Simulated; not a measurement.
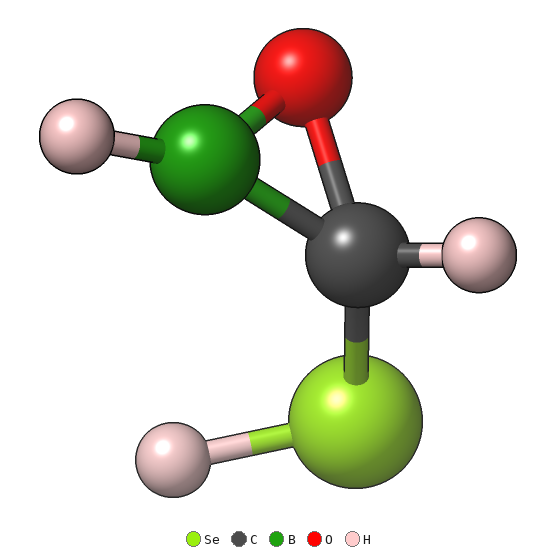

Starting geometry of the run.

Input file:

```yaml
crystal:
  periodic: [false, false, false]
  atoms:
    - {symbol: Se, position_ang: [-1.602810, 0.728452, -0.772642]}
    - {symbol: C, position_ang: [-0.309461, 0.166987, 0.517897]}
    - {symbol: B, position_ang: [1.017041, -0.474540, 0.200249]}
    - {symbol: O, position_ang: [0.039303, -1.298495, 0.556392]}
    - {symbol: H, position_ang: [-0.668356, 0.808974, -1.903836]}
    - {symbol: H, position_ang: [-0.560231, 0.541238, 1.504880]}
    - {symbol: H, position_ang: [2.145815, -0.540716, -0.148640]}
basis:
  gaussian: {orbitals: def2-SVP}
magnetization: {spin_polarized: true, initial_magnetization: 0}
hamiltonian: {xc: {name: BLYP}, dispersion: d3bjatm}
md: {timestep: 1 fs, n_steps: 50, ensemble: nvt_langevin, temperature: 1500, initial_velocities: maxwell_boltzmann, friction: 0.01, seed: 397}
```

It was started with:

```sh
dft run in.yaml --threads 2 --pin off --events-out ev --progress --plain --max-ram 4352MiB
```

Result (its end):

```
mean field -69146.17746560 eV, -2541.0751528984 hartree, gradient 1.8e-5 eV, S^2 0.000000; 3 other end points of the search recorded, 0 dependent functions left out
the calculation of the forces begins
reference -69146.17776535 eV, -2541.0751639138 hartree; 28, 28 occupied and 61, 61 virtual orbitals, 975 factors
md step    50: t =    50.00 fs  T =   946.1 K  F+E_penalty+E_count = -69146.49836536 eV  E_kin = 0.856052 eV  (61 SCF iters, 3 dispersion substeps)
Total energy: -69146.49866510 eV, -2541.0869567624 hartree
Atom 0 at    -1.550191     0.884404    -0.624127 Å, force     0.649771     0.988354    -0.426981 eV/Å
Atom 1 at    -0.518925     0.225727     0.712022 Å, force     2.866447    -0.148288    -2.950157 eV/Å
Atom 2 at     0.865683    -0.647222     0.276488 Å, force     2.554980     4.366763     0.715991 eV/Å
Atom 3 at     0.421638    -1.764520     0.071383 Å, force    -2.202364    -3.618342    -0.389128 eV/Å
Atom 4 at    -0.257445     1.504925    -1.199367 Å, force    -0.904075    -0.211510    -0.319178 eV/Å
Atom 5 at    -0.994112    -0.136636     1.524181 Å, force    -2.289962    -1.486117     3.270301 eV/Å
Atom 6 at     2.039161    -0.218277     0.143408 Å, force    -0.674796     0.109141     0.099152 eV/Å
Dipole moment:    -0.507738     0.654887    -0.061006 e Å
```

The calculation finished and met its thresholds.

Time and hardware: the run behind this (7 atoms in its input) needed 2 min of wall time on 2 threads of Arm Neoverse V1. The host was shared with other jobs. The program was a development build.
